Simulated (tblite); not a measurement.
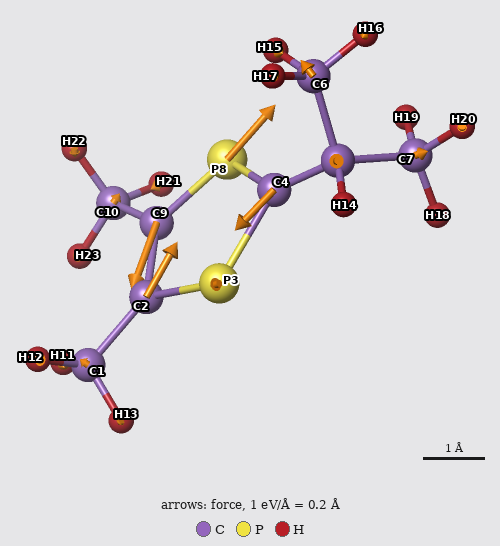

Starting geometry of C$_{8}$H$_{13}$P$_{2}$ (charge −1) with the computed forces as orange arrows. The picture is a ball-and-stick view, seen from a free direction.

Theory: tblite, GFN2-xTB geometry optimisation, gas phase. 

> Is this structure relaxed? If not, where do the atoms go?

It isn't relaxed: the largest force vector, on a C atom, is 6.64 eV/Å. The final displacements have little in common with the starting forces (cosine between the two patterns 0.19). After 115 geometry steps the energy has fallen by 51.3 kcal/mol. The atom that moves furthest after the best rigid fit is an H atom (1.13 Å). By element the largest moves are H 1.13 Å, P 0.26 Å, C 0.25 Å. Some distances before and after: C–C 1.565 → 1.375 Å, C–P 1.635 → 1.758 Å, C–P 1.851 → 1.757 Å, C–P 1.818 → 1.737 Å. Bond angles that change, for instance: C–P–C 112.8° → 94.2°, C–C–P 139.3° → 122.3°, P–C–P 101.2° → 117.3°. Among other motions, torsion angles change about C–C by about 50°, C–C by about 45°, C–C by about 30°. The run took 1.4 s on 1 thread of Intel(R) Xeon(R) Platinum 8488C, on a shared host.
